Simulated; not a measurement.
## Single-point calculation of C2H8FOSbSi

- system: C2H8FOSbSi
- method: UKS B3LYP-D3/def2-TZVP

The geometry comes from this level: PBE0-D4/def2-TZVP.

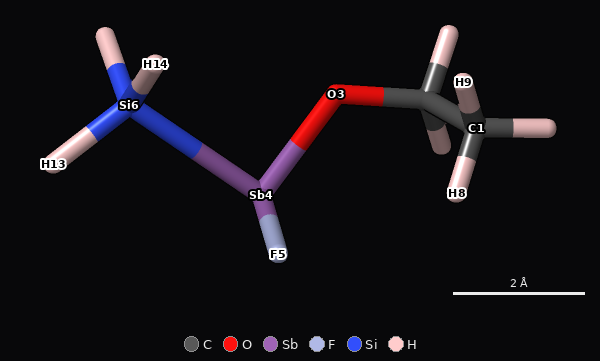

*The structure as given in the input (stick view, seen at a tilt; atoms are numbered from 1 in the order of the input). Sticks mark near contacts.*

Bond lengths as drawn: C–C 1.51 Å, C–H 1.09 to 1.10 Å, C–O 1.42 Å, F–Sb 1.93 Å, H–Si 1.48 to 1.49 Å, O–Sb 1.95 Å and Sb–Si 2.60 Å.

**Input file**
```yaml
crystal:
  periodic: [false, false, false]
  atoms:
    - {symbol: C, position_ang: [0.190363, -2.329732, -0.157303]}
    - {symbol: C, position_ang: [1.067447, -1.202506, -0.652396]}
    - {symbol: O, position_ang: [0.663626, 0.044912, -0.112390]}
    - {symbol: Sb, position_ang: [-0.604196, 1.162306, -1.086217]}
    - {symbol: F, position_ang: [-2.226656, 0.328226, -0.451765]}
    - {symbol: Si, position_ang: [-0.553750, 2.848084, 0.892771]}
    - {symbol: H, position_ang: [0.549258, -3.288930, -0.539954]}
    - {symbol: H, position_ang: [-0.843996, -2.191670, -0.480990]}
    - {symbol: H, position_ang: [0.199929, -2.365184, 0.933736]}
    - {symbol: H, position_ang: [1.065370, -1.175811, -1.752606]}
    - {symbol: H, position_ang: [2.105125, -1.359292, -0.339573]}
    - {symbol: H, position_ang: [0.748826, 3.566544, 0.887271]}
    - {symbol: H, position_ang: [-1.649702, 3.840331, 0.729993]}
    - {symbol: H, position_ang: [-0.724544, 2.093323, 2.158322]}
basis:
  gaussian: {orbitals: def2-TZVP, fitting: {mean_field: cc-pVTZ-jkfit}}
magnetization: {spin_polarized: true, initial_magnetization: 0}
hamiltonian: {xc: {name: B3LYP-D3}}
accuracy: high
output: {forces: true}
```

Hardware: 4 threads of Arm Neoverse V2, 23 GiB of memory available, shared host.

Launch command:
```bash
dft run in.yaml --threads 4 --pin off --events-out ev --progress --plain --max-ram 11315MiB
```

**What the program printed**
```
Error: YAML parse error: error: line 21 column 19: hamiltonian.xc: no functional is named "B3LYP-D3"; the names, which are not case-sensitive, are SVWN5, SPW92, PBE, PBE0, PBEsol, revPBE, revPBE0, RPBE, rPW86-PBE, HSE06, wPBEh, LC-wPBE, HISS, HF, BLYP, B3LYP, B3LYP5, BHLYP, CAM-B3LYP, r2SCAN, r2SCANh, r2SCAN0, r2SCAN50, B97, wB97, wB97X, wB97X-V, B97M-V, wB97M-V, B2PLYP, B2GP-PLYP, PBE0-DH, PBE-QIDH
  --> <input>:21:19
   |
19 |   gaussian: {orbitals: def2-TZVP, fitting: {mean_field: cc-pVTZ-jkfit}}
20 | magnetization: {spin_polarized: true, initial_magnetization: 0}
21 | hamiltonian: {xc: {name: B3LYP-D3}}
   |                   ^ hamiltonian.xc: no functional is named "B3LYP-D3"; the names, which are not case-sensitive, are SVWN5, SPW92, PBE, PBE0, PBEsol, revPBE, revPBE0, RPBE, rPW86-PBE, HSE06, wPBEh, LC-wPBE, HISS, HF, BLYP, B3LYP, B3LYP5, BHLYP, CAM-B3LYP, r2SCAN, r2SCANh, r2SCAN0, r2SCAN50, B97, wB97, wB97X, wB97X-V, B97M-V, wB97M-V, B2PLYP, B2GP-PLYP, PBE0-DH, PBE-QIDH
22 | accuracy: high
23 | output: {forces: true}
   |
```

**Outcome**

| quantity | value |
| --- | --- |
| outcome | refused by the program |

**Diagnosis**

A setting was made wrong on purpose: method. The program refused the input: “YAML parse error: error: line 21 column 19: hamiltonian.xc: no functional is named "B3LYP-D3" …”

Cost: the run behind this (14 atoms in its input) lasted 0.05 s of wall time on 4 threads of Arm Neoverse V2. The machine was shared, so the time is rough. The program was a development build.
